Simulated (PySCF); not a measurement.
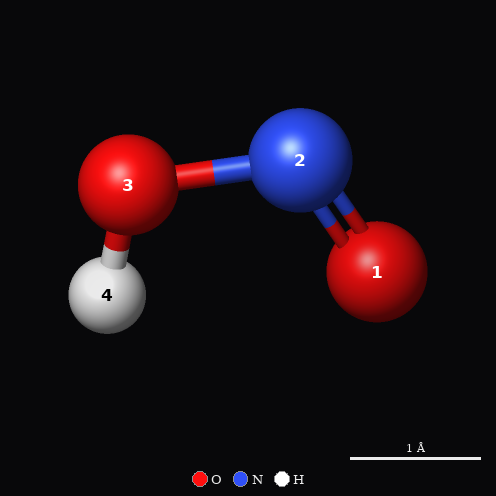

Orthographic view with a scale bar. The geometry was computed by an optimisation with PBE0-D3(BJ)/def2-SVP. No frequency run is at hand to confirm it as a minimum.

Give an XYZ file in the frame of the picture: x to the right, y up, z towards the viewer, origin at the mean of the atomic positions.

```xyz
4
HNO2
O    1.15  -0.34  -0.30
N    0.56   0.52   0.24
O   -0.77   0.33   0.26
H   -0.94  -0.52  -0.20
```

Timing: the PBE0-D3(BJ)/def2-SVP geometry optimisation behind this (4 atoms in its input) took 3.1 s (wall time) on one thread (processor not recorded).
